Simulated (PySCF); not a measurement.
Excited-state calculation of AlCl$_{2}$F

AlCl$_{2}$F, SMILES [F][Al]([Cl])[Cl], computed with EOM-CCSD/6-31++G**, RHF, sfX2C (PySCF 2.14.0).

The geometry was optimised with HF/ma-def2-SVP.

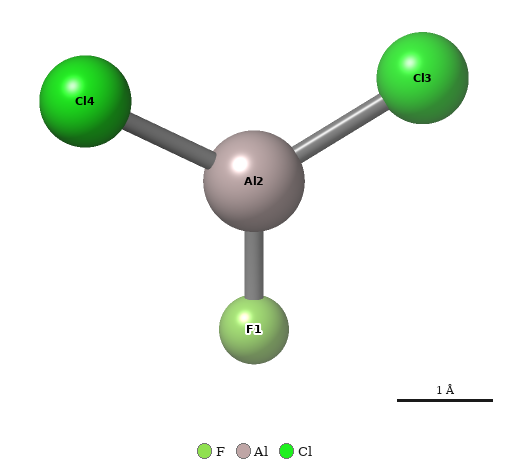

*The structure (ball-and-stick view, seen at a tilt; atoms are numbered from 1 in the order of the input). Sticks mark near contacts.*

Bond lengths as drawn: Al–Cl 2.08 Å and Al–F 1.64 Å.

Key numbers:

```tsv
quantity	value
outcome	converged
total energy	−1264.021096 hartree
SCF energy	−1263.512005 hartree
correlation energy	−0.509091 hartree
basis functions	84
T1 diagnostic	0.013
HOMO of the SCF reference	−13.04 eV
LUMO of the SCF reference	0.63 eV
hardware	1 thread of Intel Xeon @ 2.50GHz (Skylake/Cascade Lake), 189 GiB of memory available, shared host
wall time	75 s
peak memory	0.45 GiB
```

Input file (job.py):
```python
# [F][Al]([Cl])[Cl]
import numpy
from pyscf import gto, scf, cc

mol = gto.M(
    atom=[
    ('F', (0.048954, 0.401104, 1.665181)),
    ('Al', (-0.020234, 0.048031, 0.065719)),
    ('Cl', (1.210898, -1.448839, -0.693225)),
    ('Cl', (-1.336699, 1.109496, -1.147738)),
],
    basis='6-31++g**',
    verbose=3,
    max_memory=1860,
)

mf = scf.RHF(mol)
mf = mf.sfx2c1e()
mf.kernel()

mycc = cc.CCSD(mf, frozen=16)
mycc.kernel()
energy = mycc.e_tot
print('E(%s) = %.9f' % ('EOM-CCSD', energy))

e, vec = mycc.eomee_ccsd_singlet(nroots=5)
roots = numpy.atleast_1d(e) * 27.211386
print('EOM-EE-CCSD roots (eV)')
for i, w in enumerate(roots, 1):
    print('%3d %10.4f' % (i, w))
```

Run as:
```bash
OMP_NUM_THREADS=1 python job.py
```

Log:
```
converged SCF energy = -1263.51200465623
E(CCSD) = -1264.02109569163  E_corr = -0.5090910353997518
E(EOM-CCSD) = -1264.021095692
EOM-EE-CCSD roots (eV)
  1     7.1773
  2     7.3570
  3     7.8258
  4     7.9161
  5     7.9202
```

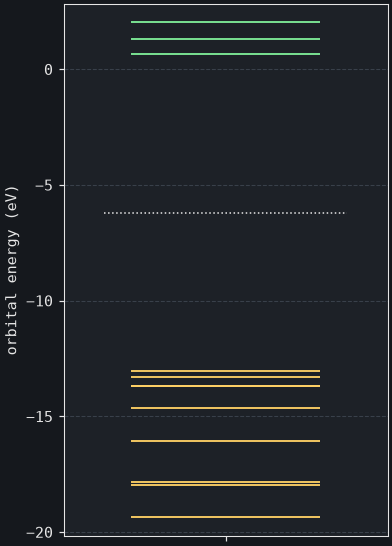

*Orbital energies near the frontier (SCF reference); the dotted line parts filled from empty levels, and levels within 0.02 eV of each other stand side by side.*

Highest filled −13.04 eV, lowest empty 0.63 eV, 13.67 eV apart.
